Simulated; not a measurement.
```xyz
4
charge 1, multiplicity 1
C     0.7766   -0.7801    0.3249
C     0.1069    0.2092   -0.4025
Se   -0.6874   -0.4255    1.2614
H     1.6431   -1.4333    0.3914
```

What structure does this define?

Formula C₂HSe⁺. The point group is Cs. All atoms lie on one plane.

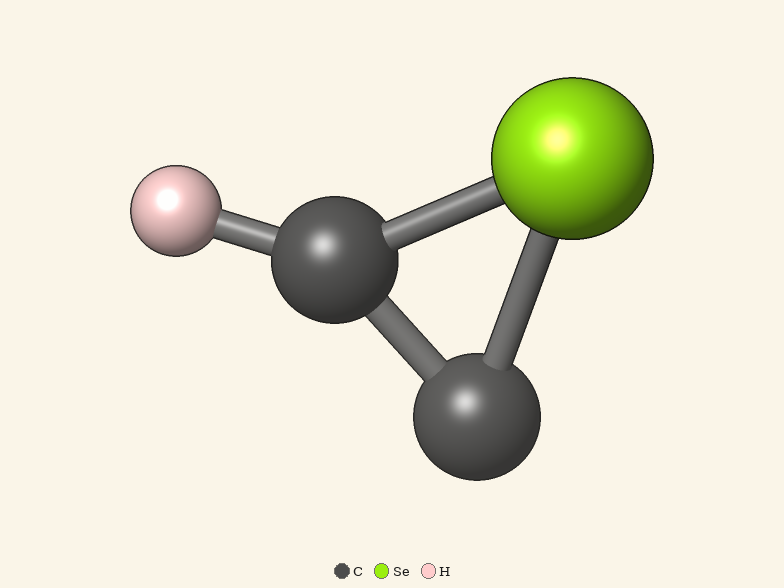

Figure made from data computed with an electronic-structure code.

Run time: the CCSD(T)/def2-TZVPP run behind this (4 atoms in its input) took 13 s (wall time) on 2 threads of Arm Neoverse V2. The host was shared with other jobs. The program was a development build.
